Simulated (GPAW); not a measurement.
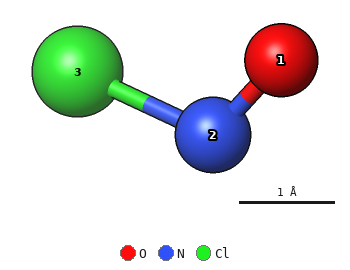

Fig. 1: The input geometry (ball-and-stick view, seen at an oblique angle; atoms are numbered from 1 in the order of the input).

## NClO: atomisation calculation

The run: atomisation calculation of NClO (nitrosyl chloride), SMILES O=NCl. Method and program: HCTH407/real-space grid, RKS, scalar-relativistic datasets (GPAW 26.7.0).

The geometry comes from this level: GFN2-xTB.

Input (run.py):
```python
from ase import Atoms
from ase.io import read
from gpaw import GPAW, setup_paths
from gpaw.atom.configurations import parameters
from gpaw.atom.generator import Generator

molecule = read("ClNO.xyz")
molecule.set_cell([11.0, 11.0, 11.0])
molecule.center()

for symbol in ["Cl", "N", "O"]:
    Generator(symbol, xcname="HCTH407", scalarrel=True, nofiles=True, txt=None).run(**parameters[symbol])
setup_paths.insert(0, ".")

calc = GPAW(mode="fd",
            maxiter=100,
            poissonsolver={"name": "MomentCorrectionPoissonSolver", "poissonsolver": "fast", "moment_corrections": 9},
            symmetry="off",
            h=0.22,
            xc="HCTH407",
            txt="-")
molecule.calc = calc

xcs = ["TPSS", "GGA_X_OPTX+GGA_C_LYP", "PBE", "GGA_XC_B97_D", "GGA_X_B88+GGA_C_PW91", "MGGA_X_R2SCAN+MGGA_C_R2SCAN"]
e = molecule.get_potential_energy()
e_mol = {"HCTH407": e}
for xc in xcs:
    e_mol[xc] = e + calc.get_xc_difference(xc)

e_atom = {}
for symbol in sorted(set(molecule.symbols)):
    atom = Atoms(symbol, cell=molecule.cell, pbc=molecule.pbc)
    atom.center()
    atom.calc = GPAW(mode="fd",
                     h=0.22,
                     xc="HCTH407",
                     maxiter=150,
                     poissonsolver={"name": "MomentCorrectionPoissonSolver", "poissonsolver": "fast", "moment_corrections": 9},
                     symmetry="off",
                     hund=True,
                     txt=f'{symbol}_atom.txt')
    e = atom.get_potential_energy()
    e_atom[symbol] = {"HCTH407": e}
    for xc in xcs:
        e_atom[symbol][xc] = e + atom.calc.get_xc_difference(xc)

atomisation = {xc: sum(e_atom[x][xc] for x in molecule.symbols) - e_mol[xc] for xc in e_mol}
for xc, de in atomisation.items():
    print(f'{xc:32} {de:9.3f} eV')
```

File ClNO.xyz:
```
3

O      0.995450    -0.326040     0.512650
N      0.005860    -0.551390    -0.056070
Cl    -1.001310     0.877440    -0.456580
```

Machine: 1 thread of Arm Neoverse V1, 24 GiB of memory available, shared host.

Launched with:
```bash
OMP_NUM_THREADS=1 python run.py
```

The program's output:
```
__  _  _
 | _ |_)|_||  |
 |__||  | ||/\| - 26.7.0

units:  Angstrom and eV
cores:  1
OpenMP: False

Versions:
  Python: 3.12.14
  ASE:    3.29.0
  Numpy:  2.5.5
  Scipy:  1.18.1
  Libxc:  7.0.0

        _gpaw.cpython-312-aarch64-linux-gnu.so

Input parameters:
  mode=FD(),
  h=0.22,
  maxiter=100,
  poissonsolver=PoissonSolver(name='MomentCorrectionPoissonSolver', poissonsolver='fast', moment_corrections=9),
  symmetry=Symmetry(point_group=False, time_reversal=False),
  xc=XC(name='HCTH407')

Diagonalizing LCAO Hamiltonian
Converting LCAO to fd mode
        .--------------------------.
       /|                          |
      / |                          |
     /  |                          |
    /   |                          |
   /    |                          |
  /     |                          |
 *      |                          |
 |      |                          |
 |      |                          |
 |      |           O              |
 |      |       ClN                |
 |      |                          |
 |      |                          |
 |      .--------------------------.
 |     /                          /
 |    /                          /
 |   /                          /
 |  /                          /
 | /                          /
 |/                          /
 *--------------------------*

Atoms  # Å, Bohr magnetons
|   | symbol |        x |        y |        z |    initial magnetic moments |
|---|--------|----------|----------|----------|-----------------------------|
| 0 |      O | 6.498380 | 5.010935 | 5.984615 | ( 0.0000,  0.0000,  0.0000) |
| 1 |      N | 5.508790 | 4.785585 | 5.415895 | ( 0.0000,  0.0000,  0.0000) |
| 2 |     Cl | 4.501620 | 6.214415 | 5.015385 | ( 0.0000,  0.0000,  0.0000) |

Unit cell  # Å
| periodic |         x |         y |         z |   lengths |    angles |
|----------|-----------|-----------|-----------|-----------|-----------|
|       no | 11.000000 |  0.000000 |  0.000000 | 11.000000 | 90.000000 |
|       no |  0.000000 | 11.000000 |  0.000000 | 11.000000 | 90.000000 |
|       no |  0.000000 |  0.000000 | 11.000000 | 11.000000 | 90.000000 |

Number of symmetries: 1
Symmetry operations  # r_c * U_cc + t_c -> r_c
|   | kind |            matrix            |
|---|------|------------------------------|
| 0 |  E   |  1, 0, 0,  0, 1, 0,  0, 0, 1 |

BZ-sampling:
  Number of BZ points: 1
  Number of IBZ points: 1

  Monkhorst-Pack size: [1, 1, 1]
  Monkhorst-Pack shift: [0, 0, 0]

K-points  # in reciprocal-cell coordinates
|   |                                coordinates |     weight |
|---|--------------------------------------------|------------|
| 0 | (  0.00000000,   0.00000000,   0.00000000) | 1.00000000 |

Uniform wave function grid shape: (np.int64(51), np.int64(51), np.int64(51))
Spin-components: 1 (collinear spins)
Bands:           12
Projectors:      15
Spin-degeneracy: 2
Datatype:        float64

  Storage: CPU
  Wave functions: 12_734_496 bytes (12_734_496 per core)

Parallelization:
  kpt:    1
  domain: 1
  band:   1

Density:
  Valence electrons: 18.0
  Components: 1
  Grid points: [52 52 52]
  Charge: 0.0  # |e|

Potential:
  Grid points: [52 52 52]

species:
  O:
    name:    Oxygen
    Z:       8.0
    valence: 6
    core:    2
    charge:  0.0  # [|e|]
    file:    O.HCTH407
    compensation charges:
      type: gauss
      rc: 0.21  # [Å]
      lmax: 2
    cutoffs:
      filter: 1.17  # [Å]
      core: 0.83  # [Å]
    projectors
    | kind |    occ | energy [eV] | rcut [Å] |
    |------|--------|-------------|----------|
    |   2s |  2.000 |     -24.402 |    0.688 |
    |   2p |  4.000 |      -9.296 |    0.598 |
    |    s |        |       2.810 |    0.688 |
    |    p |        |      17.916 |    0.598 |
    |    d |        |       0.000 |    0.619 |

    Using partial waves for O as LCAO basis

  N:
    name:    Nitrogen
    Z:       7.0
    valence: 5
    core:    2
    charge:  0.0  # [|e|]
    file:    N.HCTH407
    compensation charges:
      type: gauss
      rc: 0.18  # [Å]
      lmax: 2
    cutoffs:
      filter: 1.11  # [Å]
      core: 0.96  # [Å]
    projectors
    | kind |    occ | energy [eV] | rcut [Å] |
    |------|--------|-------------|----------|
    |   2s |  2.000 |     -18.974 |    0.603 |
    |   2p |  3.000 |      -7.299 |    0.529 |
    |    s |        |       8.238 |    0.603 |
    |    p |        |      19.912 |    0.529 |
    |    d |        |       0.000 |    0.577 |

    Using partial waves for N as LCAO basis

  Cl:
    name:    Chlorine
    Z:       17.0
    valence: 7
    core:    10
    charge:  0.0  # [|e|]
    file:    Cl.HCTH407
    compensation charges:
      type: gauss
      rc: 0.25  # [Å]
      lmax: 2
    cutoffs:
      filter: 1.40  # [Å]
      core: 1.49  # [Å]
    projectors
    | kind |    occ | energy [eV] | rcut [Å] |
    |------|--------|-------------|----------|
    |   3s |  2.000 |     -20.976 |    0.794 |
    |   3p |  5.000 |      -8.840 |    0.794 |
    |    s |        |       6.235 |    0.794 |
    |    p |        |      18.371 |    0.794 |
    |    d |        |       0.000 |    0.794 |

    Using partial waves for Cl as LCAO basis

Reference energy: -16086.678449  # eV

eigensolver:
  PPCG
  Converge bands: occupied
  niter=2

density mixing:
  MSR1-Mixer
  Pratt-step length: 0.05
  Maximum mixing coefficient: 0.75
  Old densities: 10
  SVD Regularization: 0.005
  Good broyden scale: 1.0
  Trust region scale: 1.0
  Backstep threshold: 4.0
  History deletion threshold: 6.0
  Fourier metric: weight=20.0, sigma=0.015

occupation numbers:
  # Zero width

FastPoissonSolver using
    Stencil: 6*3+1=19 point O(h^6) finite-difference Laplacian
    FFT axes: []
    FST axes: [np.int64(0), np.int64(1), np.int64(2)]

    1 moment corrections:
      [center] range(0, 9)
xc functional:
  name: HCTH407 with 2 nearest neighbor stencil
interpolation: tri-quintic # 5. degree polynomial

Initialization done in: 3.276 s

convergence criteria:
- Maximum [total energy] change in last 3 cyles: 0.0005 eV / valence electron
- Maximum integral of absolute [dens]ity change: 0.0001 electrons / valence electron
- Maximum integral of absolute [eigenst]ate change: 4e-08 eV^2 / valence electron
maximum number of iterations: 100

SCF iterations
|iter     |     time |      energy | eigst |  dens |
|---------|----------|-------------|-------|-------|
|iter:   1| 00:00:04 |  -16.043421 | +0.94 |       |
|iter:   2| 00:00:05 |  -16.009370 | -0.16 | -1.01 |
|iter:   3| 00:00:06 |  -15.554802 | -0.31 | -1.06 |
|iter:   4| 00:00:06 |  -15.508772 | -0.59 | -1.44 |
|iter:   5| 00:00:07 |  -15.512327 | -1.51 | -2.07 |
|iter:   6| 00:00:08 |  -15.513112c| -2.04 | -2.23 |
|iter:   7| 00:00:09 |  -15.513101c| -2.88 | -2.60 |
|iter:   8| 00:00:10 |  -15.513109c| -3.62 | -3.10 |
|iter:   9| 00:00:11 |  -15.513114c| -4.36 | -3.71 |
|iter:  10| 00:00:12 |  -15.513115c| -4.89 | -4.25c|
|iter:  11| 00:00:13 |  -15.513115c| -5.49 | -4.59c|
|iter:  12| 00:00:14 |  -15.513115c| -6.01 | -5.01c|
|iter:  13| 00:00:15 |  -15.513115c| -6.49 | -5.21c|
|iter:  14| 00:00:16 |  -15.513115c| -7.00 | -5.51c|
|iter:  15| 00:00:17 |  -15.513115c| -7.50c| -5.49c|

Converged in 15 steps
SCF loop duration: 13.065 s (0.871 s/step)
Energy contributions relative to reference atoms: (reference = -16086.678449)

Energy contributions:
  Kinetic:          22.556475
  Coulomb:         -25.916176
  Zero:              1.774088
  External:          0.000000
  Xc:              -13.927503
  Entropy:           0.000000
  Spinorbit:         0.000000
  ----------------------------
  Free energy:     -15.513115
  Extrapolated:    -15.513115

dipole moment: (0.069149, -0.057362, 0.031786)  # |e|*Ang

Fermi level: -6.142
Eigenvalues  # (at kpt = [0.000, 0.000, 0.000])
| band index |      eig [eV] | occ [0-2] |
|------------|---------------|-----------|
|          0 |       -32.153 |     2.000 |
|          1 |       -22.279 |     2.000 |
|          2 |       -17.295 |     2.000 |
|          3 |       -13.987 |     2.000 |
|          4 |       -13.614 |     2.000 |
|          5 |       -12.942 |     2.000 |
|          6 |        -8.739 |     2.000 |
|          7 |        -8.311 |     2.000 |
|          8 |        -7.369 |     2.000 |
|          9 |        -4.914 |     0.000 |
|         10 |        -2.601 |     0.000 |
|         11 |        -0.103 |     0.000 |

Gap: 2.456 eV
Transition (v -> c):
  (s=0, k=0, n=8, [0.00, 0.00, 0.00]) -> (s=0, k=0, n=9, [0.00, 0.00, 0.00])
No difference between direct/indirect transitions
vacuum-level: 0.000  # V
HCTH407                              8.544 eV
TPSS                                 8.849 eV
GGA_X_OPTX+GGA_C_LYP                 8.794 eV
PBE                                  9.651 eV
GGA_XC_B97_D                         8.495 eV
GGA_X_B88+GGA_C_PW91                 9.223 eV
MGGA_X_R2SCAN+MGGA_C_R2SCAN          8.462 eV
```

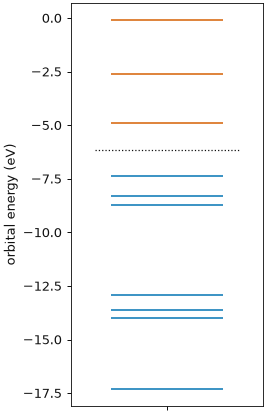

Fig. 2: Orbital energies near the frontier; the dotted line parts filled from empty levels, and levels within 0.02 eV of each other stand side by side. Highest filled −7.37 eV, lowest empty −4.91 eV, 2.46 eV apart.

Results in brief:

```csv
quantity,value
outcome,converged
energy relative to the program's reference atoms,−15.5131 eV
atomisation energy,8.544 eV
HOMO,−7.37 eV
LUMO,−4.91 eV
dipole moment,0.46 D
wall time,1.8 min
peak memory,1.4 GiB
```

Also noted for this run: datasets made with stock radii, not tested. On so coarse a grid the energy depends on the position of the molecule, which gives spurious forces.
